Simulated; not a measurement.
**Geometry relaxation of SiNH2BrF2**

The run: geometry relaxation of SiNH2BrF2. Method and program: UKS B3LYP-D4/def2-mTZVP.

The input holds or restrains some coordinates. It belongs to a series of runs on one base structure; here: pulled along the bonds that form and break, towards end A. Figures and captions count atoms from 1; the log counts them from 0 in places.

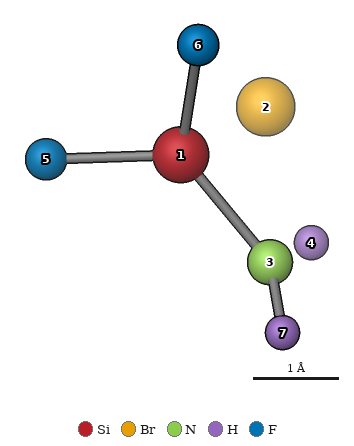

*The structure as given in the input (ball-and-stick view, seen at a tilt; atoms are numbered from 1 in the order of the input).*

Bond lengths as drawn: F–Si 1.58 to 1.59 Å, H–N 1.01 Å and N–Si 1.65 Å.

Input
```yaml
crystal:
  periodic: [false, false, false]
  atoms:
    - { symbol: Si, position_ang: [-0.7073, -0.0493, 0.1466] }
    - { symbol: Br, position_ang: [1.2657, 0.9955, 1.6599] }
    - { symbol: "N", position_ang: [0.577, -0.3527, -0.8452] }
    - { symbol: H, position_ang: [1.5704, 0.1881, -0.1381] }
    - { symbol: F, position_ang: [-1.8682, 1.008, -0.0772] }
    - { symbol: F, position_ang: [-1.4738, -1.1039, 1.0462] }
    - { symbol: H, position_ang: [0.6362, -0.6855, -1.7922] }
magnetization:
  spin_polarized: true
basis:
  gaussian: { orbitals: def2-mTZVP }
hamiltonian:
  xc: b3lyp
  dispersion: d4
relax:
  f_tol: 0.15
  max_steps: 25
  restrain:
    - { distance: [3, 1], at: 2.81, k: 30.0 }
    - { distance: [0, 1], at: 2.31, k: 30.0 }
    - { distance: [3, 2], at: 1.02, k: 30.0 }
output:
  orbitals: {}
```

Hardware: 4 threads of Arm Neoverse N1, 16 GiB of memory available, shared host.

Run as:
```bash
dft run input.yaml --threads 4 --pin off --max-ram 5120MiB --backend cpu --events-out ev --progress --plain --runs-dir out
```

The program's output
```
The last accepted step is kept in [file] (removed where the run ends without a failure and the disk answers)
Engine: dft, aarch64-unknown-linux-gnu
Functional definition: B3LYP
  parameter a0 = 0.2
  parameter ax = 0.72
  parameter ac = 0.81
  exchange = (1 - a0 - ax)*slater_x + ax*b88_x + a0*exact_x
  correlation = (1 - ac)*vwn_rpa_c + ac*lyp_c
1128 factors; integrals over basis functions are off by at most 4.9e-4 eV
mean field evaluation 1: about -84877.3830 eV, gradient 5.5e1 eV
mean field evaluation 2: about -84855.5618 eV, gradient 8.6e1 eV
mean field evaluation 4: about -84887.3027 eV, gradient 7.9e0 eV
mean field evaluation 8: about -84887.5259 eV, gradient 7.6e-2 eV
mean field evaluation 16: about -84887.5260 eV, gradient 7.6e-5 eV
mean field -84887.52597021 eV, -3119.5590405735 hartree, gradient 7.6e-5 eV, S^2 0.000000; 0 other end points of the search recorded, 0 dependent functions left out
the calculation of the forces begins
reference -84887.52620833 eV, -3119.5590493242 hartree; 38, 38 occupied and 83, 83 virtual orbitals, 1128 factors
relax step   1: F+E_penalty+E_count = -84887.82233155 eV  Δ(F+E_penalty+E_count) = +0.000e0 eV  max|allowed force component| = 2.851e0 eV/Å  E_restraint = 13.70447200 eV  max|allowed force component, restraints' pulls added| = 2.926e1 eV/Å  Δτ_max = 0.0000 Å  (29 SCF iters, accepted)
  distance H 3 - Br 1 = 1.9944 Å
  distance Si 0 - Br 1 = 2.6971 Å
  distance H 3 - N 2 = 1.3339 Å
these checks for a lower state are left out or cut short: starts, cluster_reference, orbital_swaps, neighbouring_geometries, increment
1128 factors; integrals over basis functions are off by at most 4.9e-4 eV
mean field -84888.66054263 eV, -3119.6007353410 hartree, gradient 1.2e-5 eV, S^2 0.000000; 0 other end points of the search recorded, 0 dependent functions left out
the calculation of the forces begins
reference -84888.66077719 eV, -3119.6007439608 hartree; 38, 38 occupied and 83, 83 virtual orbitals, 1128 factors
relax step   2: F+E_penalty+E_count = -84888.95389860 eV  Δ(F+E_penalty+E_count) = -1.132e0 eV  max|allowed force component| = 2.959e0 eV/Å  E_restraint = 5.40141245 eV  max|allowed force component, restraints' pulls added| = 1.807e1 eV/Å  Δτ_max = 0.1949 Å  (32 SCF iters, accepted)
  distance H 3 - Br 1 = 2.2977 Å
  distance Si 0 - Br 1 = 2.5858 Å
  distance H 3 - N 2 = 1.1668 Å
these checks for a lower state are left out or cut short: starts, cluster_reference, orbital_swaps, neighbouring_geometries, increment
1128 factors; integrals over basis functions are off by at most 4.9e-4 eV
mean field -84889.57525381 eV, -3119.6343503569 hartree, gradient 8.9e-6 eV, S^2 0.000000; 0 other end points of the search recorded, 0 dependent functions left out
the calculation of the forces begins
reference -84889.57548724 eV, -3119.6343589351 hartree; 38, 38 occupied and 83, 83 virtual orbitals, 1128 factors
relax step   3: F+E_penalty+E_count = -84889.86950595 eV  Δ(F+E_penalty+E_count) = -9.156e-1 eV  max|allowed force component| = 1.570e0 eV/Å  E_restraint = 0.94704189 eV  max|allowed force component, restraints' pulls added| = 6.290e0 eV/Å  Δτ_max = 0.1977 Å  (31 SCF iters, accepted)
  distance H 3 - Br 1 = 2.5879 Å
  distance Si 0 - Br 1 = 2.4272 Å
  distance H 3 - N 2 = 1.0105 Å
these checks for a lower state are left out or cut short: starts, cluster_reference, orbital_swaps, neighbouring_geometries, increment
1128 factors; integrals over basis functions are off by at most 5.0e-4 eV
mean field evaluation 32: about -84889.9709 eV, gradient 1.6e-1 eV
mean field -84889.98511706 eV, -3119.6494125533 hartree, gradient 2.7e-5 eV, S^2 0.000000; 0 other end points of the search recorded, 0 dependent functions left out
the calculation of the forces begins
reference -84889.98535106 eV, -3119.6494211526 hartree; 38, 38 occupied and 83, 83 virtual orbitals, 1128 factors
relax step   4: F+E_penalty+E_count = -84890.28258341 eV  Δ(F+E_penalty+E_count) = -4.131e-1 eV  max|allowed force component| = 8.610e-1 eV/Å  E_restraint = 0.00558633 eV  max|allowed force component, restraints' pulls added| = 8.610e-1 eV/Å  Δτ_max = 0.1949 Å  (29 SCF iters, accepted)
  distance H 3 - Br 1 = 2.8054 Å
  distance Si 0 - Br 1 = 2.2913 Å
  distance H 3 - N 2 = 1.0206 Å
these checks for a lower state are left out or cut short: starts, cluster_reference, orbital_swaps, neighbouring_geometries, increment
1128 factors; integrals over basis functions are off by at most 5.1e-4 eV
mean field -84890.05156491 eV, -3119.6518544669 hartree, gradient 1.1e-5 eV, S^2 0.000000; 0 other end points of the search recorded, 0 dependent functions left out
the calculation of the forces begins
reference -84890.05179895 eV, -3119.6518630678 hartree; 38, 38 occupied and 83, 83 virtual orbitals, 1128 factors
relax step   5: F+E_penalty+E_count = -84890.35117437 eV  Δ(F+E_penalty+E_count) = -6.859e-2 eV  max|allowed force component| = 1.159e0 eV/Å  E_restraint = 0.00988573 eV  max|allowed force component, restraints' pulls added| = 1.103e0 eV/Å  Δτ_max = 0.1351 Å  (30 SCF iters, accepted)
  distance H 3 - Br 1 = 2.8138 Å
  distance Si 0 - Br 1 = 2.2873 Å
  distance H 3 - N 2 = 1.0087 Å
these checks for a lower state are left out or cut short: starts, cluster_reference, orbital_swaps, neighbouring_geometries, increment
1128 factors; integrals over basis functions are off by at most 5.1e-4 eV
mean field -84890.07431492 eV, -3119.6526905143 hartree, gradient 1.4e-5 eV, S^2 0.000000; 0 other end points of the search recorded, 0 dependent functions left out
the calculation of the forces begins
reference -84890.07454870 eV, -3119.6526991056 hartree; 38, 38 occupied and 83, 83 virtual orbitals, 1128 factors
relax step   6: F+E_penalty+E_count = -84890.37464577 eV  Δ(F+E_penalty+E_count) = -2.347e-2 eV  max|allowed force component| = 7.462e-1 eV/Å  E_restraint = 0.01491151 eV  max|allowed force component, restraints' pulls added| = 6.737e-1 eV/Å  Δτ_max = 0.0723 Å  (30 SCF iters, accepted)
  distance H 3 - Br 1 = 2.8197 Å
  distance Si 0 - Br 1 = 2.2801 Å
  distance H 3 - N 2 = 1.0182 Å
these checks for a lower state are left out or cut short: starts, cluster_reference, orbital_swaps, neighbouring_geometries, increment
1128 factors; integrals over basis functions are off by at most 5.1e-4 eV
mean field -84890.09393396 eV, -3119.6534115009 hartree, gradient 7.7e-6 eV, S^2 0.000000; 0 other end points of the search recorded, 0 dependent functions left out
the calculation of the forces begins
reference -84890.09416779 eV, -3119.6534200938 hartree; 38, 38 occupied and 83, 83 virtual orbitals, 1128 factors
relax step   7: F+E_penalty+E_count = -84890.39422014 eV  Δ(F+E_penalty+E_count) = -1.957e-2 eV  max|allowed force component| = 7.162e-1 eV/Å  E_restraint = 0.01987985 eV  max|allowed force component, restraints' pulls added| = 1.225e-1 eV/Å  Δτ_max = 0.0300 Å  (31 SCF iters, accepted)
  distance H 3 - Br 1 = 2.8246 Å
  distance Si 0 - Br 1 = 2.2772 Å
  distance H 3 - N 2 = 1.0142 Å
1128 factors; integrals over basis functions are off by at most 5.1e-4 eV
mean field evaluation 64: about -84890.0587 eV, gradient 2.3e0 eV
```

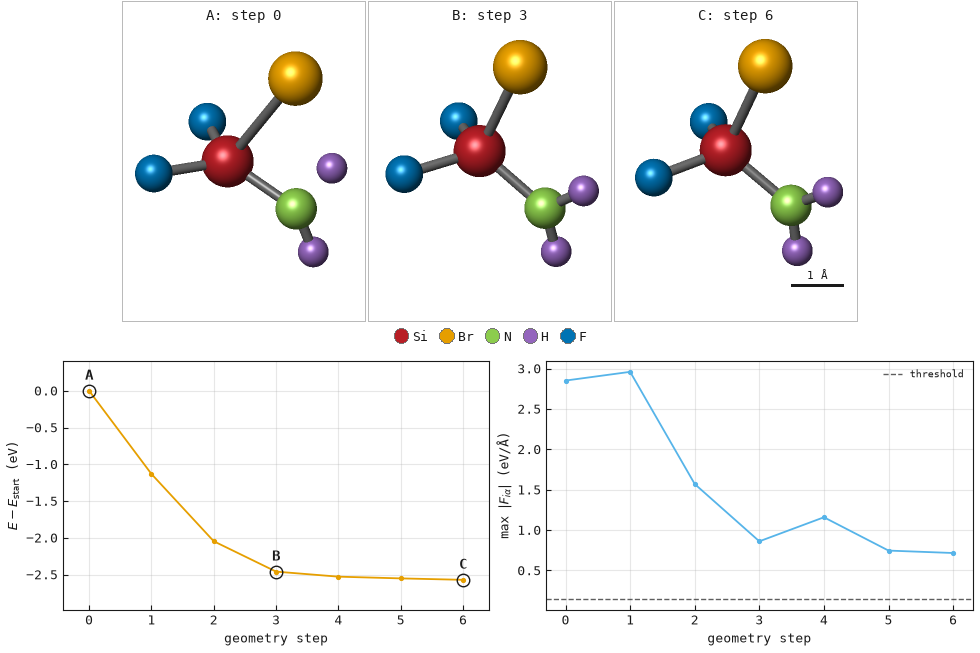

*Frames of the restrained relaxation (ball-and-stick view, seen at a tilt) above the curves, on which the letters mark them (the first geometry is step 0 here and step 1 in the log).*

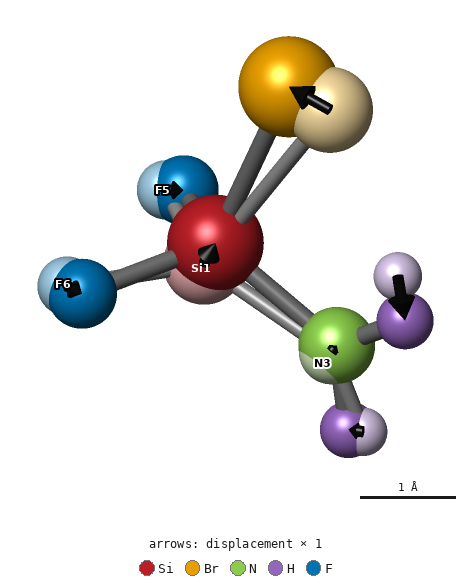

*Start (faint) and end (solid) with the displacements as black arrows, at true length (ball-and-stick view, seen at a tilt). The two geometries are laid on each other by the best rigid fit.*

The energy falls by 2.572 eV in 6 geometry steps. Largest force component: 2.9 eV/Å at the start, 0.72 eV/Å at the end. The largest move after the best rigid fit is that of Br2, 0.52 Å. By element the largest moves are Br 0.52 Å, H 0.50 Å, Si 0.31 Å, F 0.20 Å, N 0.09 Å. Distances before and after: Si1–Br2 2.697 → 2.277 Å, N3–H4 1.334 → 1.014 Å, Si1–N3 1.651 → 1.672 Å, Si1–F6 1.584 → 1.593 Å. New bonds form: N3–H4 (1.33 → 1.01 Å). Among the angles that change: Br2–Si1–N3 80.7° → 100.6°, N3–Si1–F5 127.4° → 114.7°, N3–Si1–F6 126.5° → 116.4°. (Atoms are counted from 1 in the order of the input.)

```
mean field -84890.09393396 eV, -3119.6534115009 hartree, gradient 7.7e-6 eV, S^2 0.000000; 1 other end points of the search recorded, 0 dependent functions left out
the calculation of the forces begins
reference -84890.09416779 eV, -3119.6534200938 hartree; 38, 38 occupied and 83, 83 virtual orbitals, 1128 factors
Total energy: -84890.39445397 eV, -3119.6644554073 hartree
Atom 0 at    -0.514307     0.086445     0.348138 Å, force     0.454402     0.386874     0.716166 eV/Å
Atom 1 at     0.819829     1.071524     1.908664 Å, force    -0.671366    -0.230715    -0.264830 eV/Å
Atom 2 at     0.609969    -0.271500    -0.836471 Å, force     0.255295     0.023549     0.057315 eV/Å
Atom 3 at     1.566682    -0.078546    -0.560768 Å, force    -0.071601    -0.204885    -0.470767 eV/Å
Atom 4 at    -1.688092     1.053482    -0.118466 Å, force     0.009435     0.020316    -0.001080 eV/Å
Atom 5 at    -1.281958    -1.151639     0.993923 Å, force     0.031880     0.021569    -0.029438 eV/Å
Atom 6 at     0.487877    -0.709567    -1.735020 Å, force    -0.008046    -0.016707    -0.007366 eV/Å
Dipole moment:     0.372324    -0.176189    -0.454803 e Å
```

Trajectory as extended XYZ (Å, eV, eV/Å), 7 frames, from step=1 to step=7
```
7
Properties=species:S:1:pos:R:3:forces:R:3 step=1 energy=-84887.82233
Si   -0.7073   -0.0493    0.1466    1.5651   1.0432   1.6909
Br    1.2657    0.9955    1.6599   -1.3550  -0.3445  -0.3502
N     0.5770   -0.3527   -0.8452    1.9343   1.2027   1.6563
H     1.5704    0.1881   -0.1381   -2.8512  -1.6334  -2.2075
F    -1.8682    1.0080   -0.0772    0.2739   0.1046  -0.3975
F    -1.4738   -1.1039    1.0462    0.2753  -0.3303  -0.1803
H     0.6362   -0.6855   -1.7922    0.1576  -0.0422  -0.2118
7
Properties=species:S:1:pos:R:3:forces:R:3 step=2 energy=-84888.95390
Si   -0.6415   -0.0051    0.2128    0.7358   1.2506   2.3737
Br    1.1610    1.0241    1.7549   -1.7228  -0.4936  -0.5513
N     0.6065   -0.3383   -0.8291    2.4532   0.9946   0.8705
H     1.5556    0.1011   -0.3119   -2.9593  -1.6897  -2.2954
F    -1.8536    1.0021   -0.0790    0.7408  -0.0961  -0.3908
F    -1.4626   -1.1001    1.0391    0.6122  -0.1320  -0.3983
H     0.6347   -0.6837   -1.7868    0.1400   0.1661   0.3915
7
Properties=species:S:1:pos:R:3:forces:R:3 step=3 energy=-84889.86951
Si   -0.5690    0.0504    0.3018    0.1456   0.6316   1.2810
Br    1.0318    1.0424    1.8330   -1.5702  -0.5244  -0.6736
N     0.6427   -0.3253   -0.8225   -0.7853  -0.0284   0.0358
H     1.5344    0.0115   -0.4869    0.1884  -0.1766  -0.4119
F    -1.8293    0.9974   -0.0820    1.2236  -0.1679  -0.1497
F    -1.4443   -1.0972    1.0303    0.9975   0.1905  -0.3909
H     0.6337   -0.6790   -1.7738   -0.1996   0.0751   0.3092
7
Properties=species:S:1:pos:R:3:forces:R:3 step=4 energy=-84890.28258
Si   -0.5118    0.0713    0.3416   -0.2492   0.3065   0.5664
Br    0.8488    1.0598    1.8978   -0.7505  -0.3153  -0.4329
N     0.6365   -0.3339   -0.8431   -0.0084   0.3769   0.7526
H     1.5763   -0.0349   -0.5807   -0.2983  -0.2617  -0.4011
F    -1.7452    1.0301   -0.0709    0.8610  -0.1505  -0.1375
F    -1.3727   -1.1006    1.0360    0.7201   0.1063  -0.3158
H     0.5681   -0.6916   -1.7808   -0.2746  -0.0622  -0.0315
7
Properties=species:S:1:pos:R:3:forces:R:3 step=5 energy=-84890.35117
Si   -0.5412    0.0929    0.3413    1.1586   0.4308   0.2808
Br    0.8226    1.0881    1.8844   -0.7616  -0.2547  -0.2551
N     0.6258   -0.2531   -0.8492   -0.7836   0.1553   0.4638
H     1.5764   -0.1472   -0.5288    0.1229  -0.1145  -0.3635
F    -1.7275    1.0713   -0.0999    0.2990  -0.3453   0.0293
F    -1.2604   -1.1681    1.0033   -0.0456   0.1752  -0.1366
H     0.5042   -0.6838   -1.7512    0.0101  -0.0469  -0.0187
7
Properties=species:S:1:pos:R:3:forces:R:3 step=6 energy=-84890.37465
Si   -0.5084    0.0973    0.3575    0.5371   0.2009   0.7105
Br    0.8355    1.0792    1.9159   -0.7462  -0.2492  -0.2923
N     0.5980   -0.2610   -0.8310    0.7248   0.0121  -0.0864
H     1.5602   -0.0887   -0.5462   -0.1989  -0.2614  -0.6065
F    -1.6803    1.0334   -0.1394   -0.2967   0.3550   0.0022
F    -1.2701   -1.1552    0.9706   -0.0615  -0.0833   0.1965
H     0.4650   -0.7048   -1.7274    0.0414   0.0260   0.0759
7
Properties=species:S:1:pos:R:3:forces:R:3 step=7 energy=-84890.39422
Si   -0.5143    0.0864    0.3481    0.4544   0.3869   0.7162
Br    0.8198    1.0715    1.9087   -0.6714  -0.2307  -0.2648
N     0.6100   -0.2715   -0.8365    0.2553   0.0235   0.0573
H     1.5667   -0.0785   -0.5608   -0.0716  -0.2049  -0.4708
F    -1.6881    1.0535   -0.1185    0.0094   0.0203  -0.0011
F    -1.2820   -1.1516    0.9939    0.0319   0.0216  -0.0294
H     0.4879   -0.7096   -1.7350   -0.0080  -0.0167  -0.0074
```

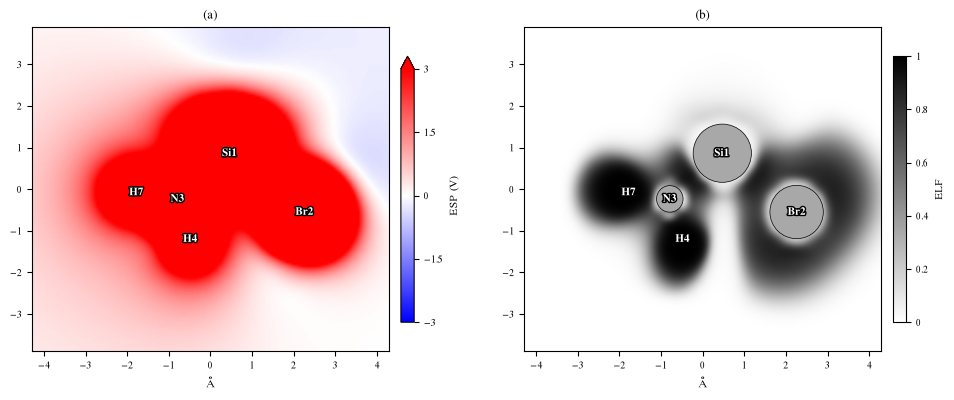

*(a) molecular electrostatic potential; (b) electron localisation function on the plane of atoms Si1, N3 and H7. Grey discs, where drawn, cover atomic cores.*

The section cuts through Si, Br, N and H sites. Si–N (1.67 Å): the ELF peaks at about 0.90 between the atoms (a polar covalent bond). Si–Br (2.28 Å): the ELF peaks at about 0.90 between the atoms, which marks a polar covalent bond. N–H (1.01 Å): the ELF climbs to about 1 towards the hydrogen, as it does in any bond to H; a covalent bond by its length.

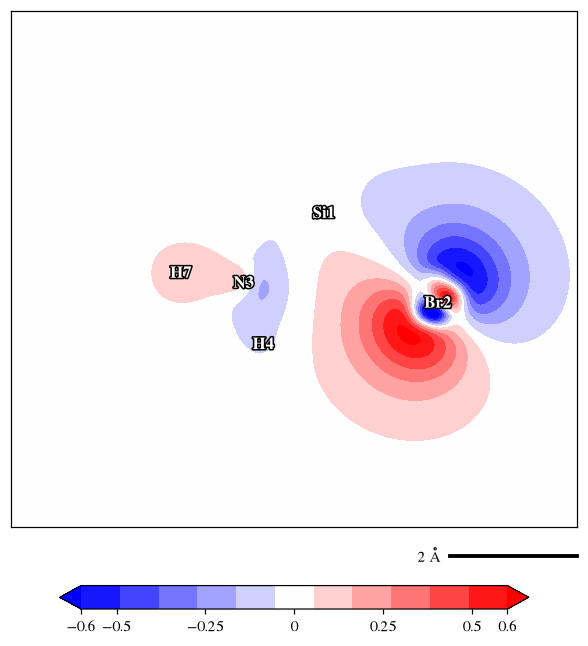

*The HOMO−1 (β) on the plane of atoms Si1, N3 and H7 (values in Å⁻³ᐟ²; the overall sign is arbitrary).*

Its energy is −8.61 eV.

Results in brief

- outcome: converged under the restraints of the input
- total energy: −84890.3945 eV
- mean-field energy: −84890.0942 eV
- largest force (length of the vector) at the end, held atoms and coordinates included: 0.932 eV/Å
- wall time: 41 s (CPU time 2.5 min)
- peak memory: 0.43 GiB
